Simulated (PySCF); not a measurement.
## Excited-state calculation of C5H9O2P

C5H9O2P, computed with TDDFT PBE0/def2-SVPD, vertical, gas phase, core orbitals frozen in the response (PySCF 2.14.0).

The geometry comes from this level: GFN2-xTB.

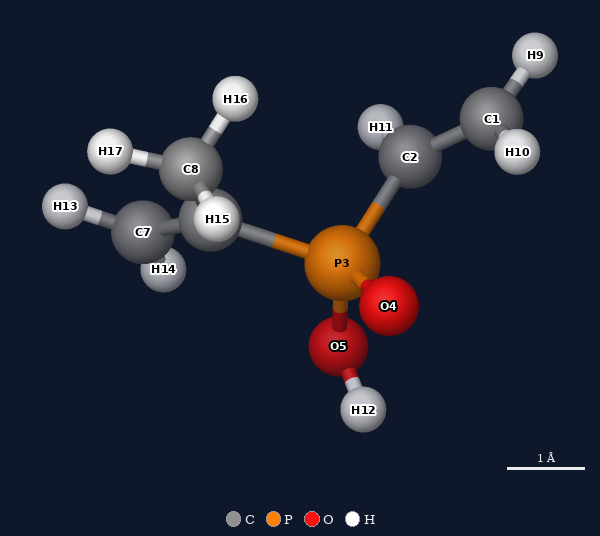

**Figure 1.** The input geometry (ball-and-stick view, seen at a tilt; atoms are numbered from 1 in the order of the input). Bond lengths as drawn: C–C 1.32 to 1.49 Å, C–H 1.08 to 1.09 Å, C–P 1.82 to 1.83 Å, H–O 0.96 Å and O–P 1.47 to 1.62 Å.

**The input**
```
{"job": {"kind": "uv", "xc": "PBE0", "basis": "def2-SVPD", "nstates": 6, "ntriplets": 2}, "charge": 0, "multiplicity": 1}
C      2.699323     0.497613     0.262967
C      1.592307     0.636078    -0.442342
P      0.375739    -0.711994    -0.466847
O      0.772781    -1.938738     0.235241
O      0.161124    -0.976319    -2.048754
C     -1.190076     0.036905     0.099031
C     -2.026079     0.599509    -0.757215
C     -1.375693    -0.042859     1.574895
H      3.458108     1.261873     0.320811
H      2.874584    -0.415596     0.809041
H      1.356563     1.524424    -1.008065
H      0.273128    -1.918662    -2.189056
H     -2.950910     1.050986    -0.434028
H     -1.816985     0.620246    -1.813083
H     -1.239521    -1.074513     1.896930
H     -0.611480     0.553531     2.075537
H     -2.359911     0.309546     1.875026
```

The first line tells a small driver script what to run in PySCF; the rest is the geometry in Å.

Launch command:
```bash
OMP_NUM_THREADS=1 python <driver script> task.json out
```

**What the program printed**
```
coarse grid: 14808 points
cycle   1  E = -686.5855922247  dE =  1.265e+00  |g| = 1.006e+00  |ddm| = 9.224e+00
cycle   2  E = -686.1187955836  dE =  4.668e-01  |g| = 1.816e+00  |ddm| = 4.110e+00
cycle   3  E = -686.7705412821  dE = -6.517e-01  |g| = 2.965e-01  |ddm| = 2.898e+00
cycle   4  E = -686.7886512171  dE = -1.811e-02  |g| = 8.264e-02  |ddm| = 5.837e-01
cycle   5  E = -686.7897109914  dE = -1.060e-03  |g| = 3.380e-02  |ddm| = 1.650e-01
cycle   6  E = -686.7899834473  dE = -2.725e-04  |g| = 4.187e-03  |ddm| = 6.158e-02
cycle   7  E = -686.7899868585  dE = -3.411e-06  |g| = 2.095e-03  |ddm| = 1.381e-02
final grid: 138736 points
cycle   8  E = -686.8886289239  dE = -3.427e-05  |g| = 1.093e-02  |ddm| = 2.150e-01
cycle   9  E = -686.8885944217  dE =  3.450e-05  |g| = 1.677e-02  |ddm| = 4.440e-02
cycle  10  E = -686.8886564206  dE = -6.200e-05  |g| = 2.362e-03  |ddm| = 2.528e-02
cycle  11  E = -686.8886575734  dE = -1.153e-06  |g| = 3.804e-04  |ddm| = 3.728e-03
cycle  12  E = -686.8886575989  dE = -2.545e-08  |g| = 1.808e-04  |ddm| = 1.049e-03
cycle  13  E = -686.8886576063  dE = -7.452e-09  |g| = 3.494e-05  |ddm| = 3.796e-04
cycle  14  E = -686.8886576066  dE = -2.669e-10  |g| = 1.528e-05  |ddm| = 1.260e-04
```

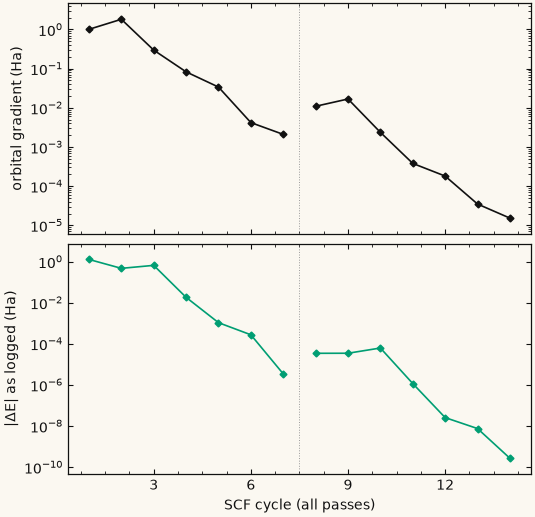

**Figure 2.** Convergence of the self-consistent field: orbital gradient and size of the energy change against the SCF cycle. The dotted line marks the change from a coarse to the final integration grid. The first 7 cycles use a coarse grid, the final grid takes over at cycle 8, and the field converges after 14 cycles in all.

```
converged SCF energy = -686.8886576066

Static polarisability (au): isotropic 89.108, principal 76.535 81.353 109.436

Singlet excitations
state   eV       nm        f      main configurations
  1   5.5444    223.6   0.00296   H-1->L 0.90, H->L 0.09
  2   6.1029    203.2   0.11077   H->L 0.66, H-2->L 0.15
  3   6.2152    199.5   0.03760   H-2->L 0.69, H->L 0.17
  4   6.5804    188.4   0.00948   H-1->L+1 0.80
  5   6.8277    181.6   0.13989   H-3->L 0.63, H->L+1 0.17
  6   6.9992    177.1   0.00463   H-4->L 0.94

Triplet excitations (Tamm-Dancoff, eV): 4.1523 4.3842
```

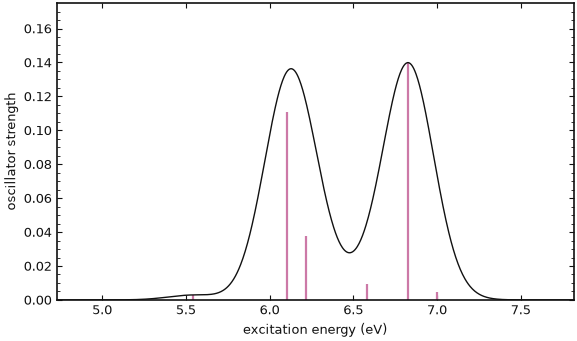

**Figure 3.** Computed excitations as sticks (degenerate states added up, dark ones marked on the axis), with a Gaussian envelope of 0.35 eV full width at half maximum, scaled to the tallest. Of the 6 states the lowest lies at 5.54 eV (f = 0.003); the strongest line is at 6.83 eV, or 182 nm (f = 0.140).

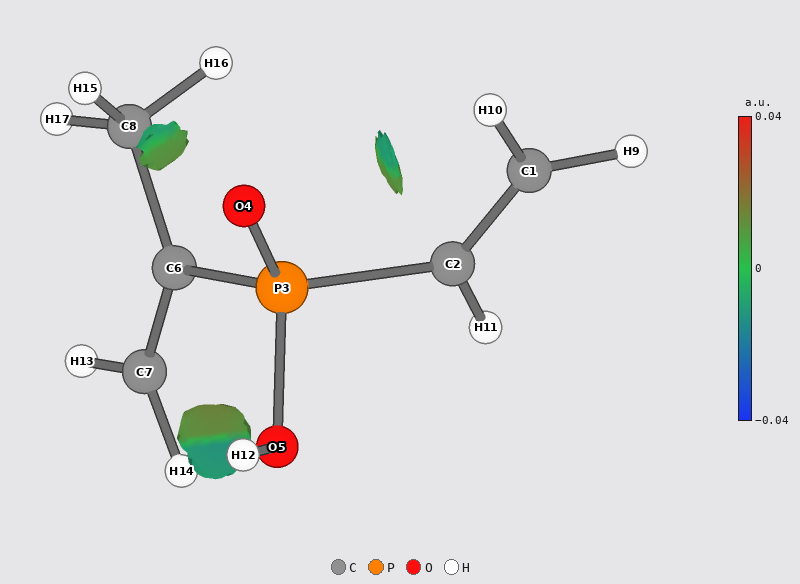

**Figure 4.** Non-covalent interaction (NCI) plot: the surface where the reduced density gradient is 0.5, for densities under 0.05 a.u., coloured by sign(λ₂)ρ; seen at a tilt.

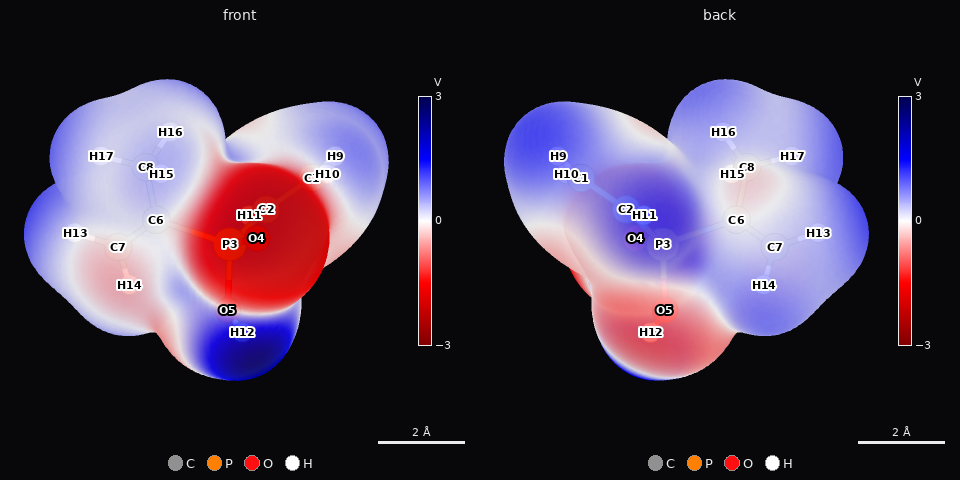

**Figure 5.** The molecular electrostatic potential painted on the density surface at 0.002 e/bohr³, seen at a tilt and from behind; red is negative and blue positive.

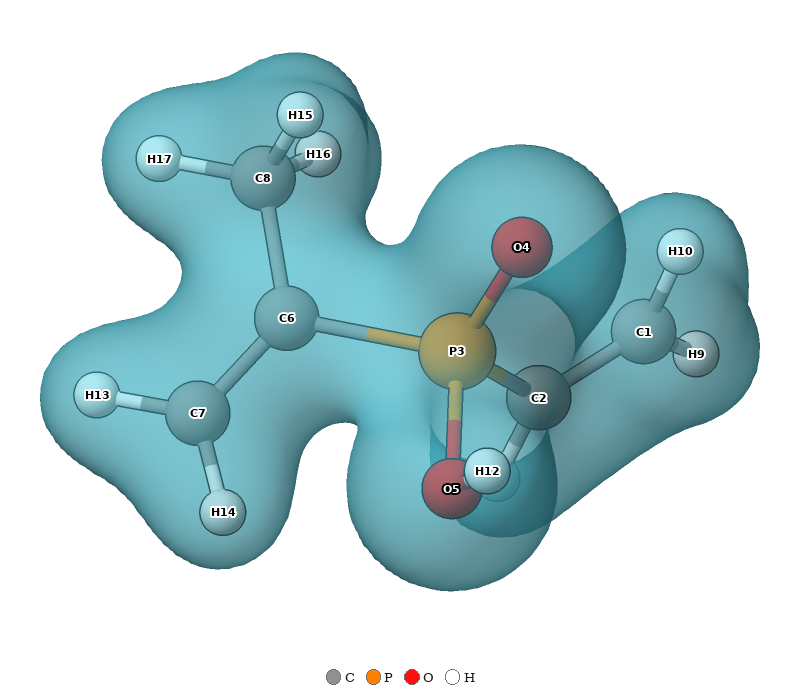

**Figure 6.** Isosurface of the electron density at 0.2 e/Å³ (cyan), seen at a tilt. At this value the surface is in one piece. On the grid the lowest density along these lines, outside the cores, is 2.3 e/Å³ (C–C, 1.32 Å), 1.7 e/Å³ (P–O, 1.47 Å), 1.1 e/Å³ (C–P, 1.82 Å) and 2.4 e/Å³ (O–H, 0.96 Å).

**Results in brief**

| quantity | value |
| --- | --- |
| outcome | converged |
| total energy | −686.888658 hartree |
| HOMO | −7.95 eV |
| LUMO | −1.08 eV |
| dipole moment | 2.58 D |
| mean polarisability | 89.11 a.u. |
| lowest singlet excitation | 5.54 eV |
| hardware | 1 CPU thread, shared host |
| wall time | 52 s |
| peak memory | 0.92 GiB |

Hardware used: one thread of Arm Neoverse V1. The machine was shared with other jobs.
